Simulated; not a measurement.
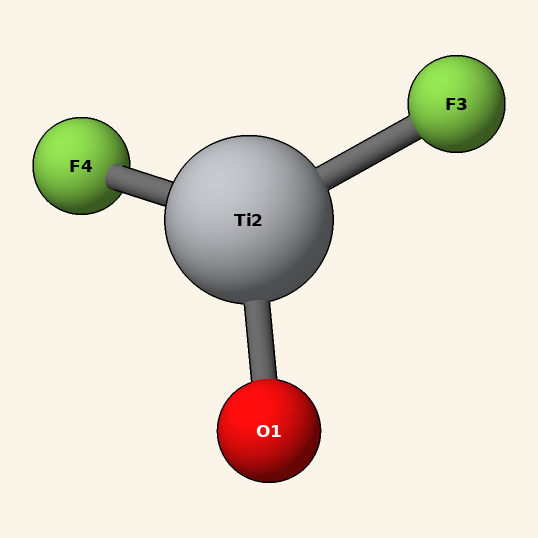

The questions are on Mulliken charges. The species is neutral and a spin singlet. The computed structure is the end point of a PBE-D4/def2-SVP optimisation. No frequency run is at hand to confirm it as a minimum. Level of theory: RKS PBE-D4/def2-SVP.

List the Mulliken charges.

| atom | value (e) |
| --- | --- |
| O1 | −0.36 |
| Ti2 | 1.10 |
| F3 | −0.37 |
| F4 | −0.37 |

Mulliken values depend strongly on the basis set and can even reverse the polarity of a bond.

Time and hardware: the run behind this (4 atoms in its input) took 53 s of wall time on 2 threads of Arm Neoverse V1. The host was shared, so the time is rough. The program was a development build.
